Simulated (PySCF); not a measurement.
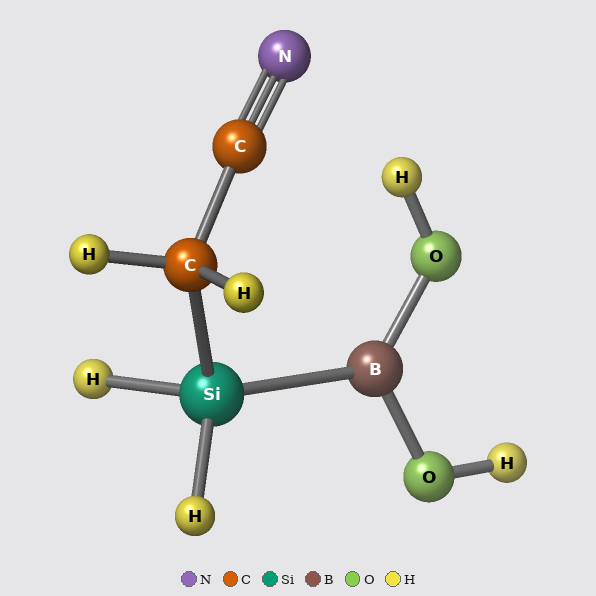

The geometry was computed by an optimisation with GFN2-xTB. No frequency run is at hand to confirm it as a minimum. Method: PBE0/def2-SVPD, gas phase (PySCF 2.14.0). Excitations: vertical, linear response.

### Give the HOMO energy (Kohn–Sham orbital) at this level.

−8.73 eV.

### Estimate the HOMO–LUMO gap.

7.96 eV.

### Give the mean static polarisability at this level.

75.5 bohr³.

### What is the brightest of the 8 lowest singlets?

7.94 eV.

The geometry is semi-empirical. Around B, Si such bond lengths and angles can be off by a tenth of an ångström or more and by several degrees, and values that hang on the shape move with them.

Cost: the TDDFT PBE0/def2-SVPD run behind this (13 atoms in its input) took 61 s (wall time) on one thread of Arm Neoverse N1, with a peak memory of 0.75 GiB. The host was shared with other jobs, which can slow a run.
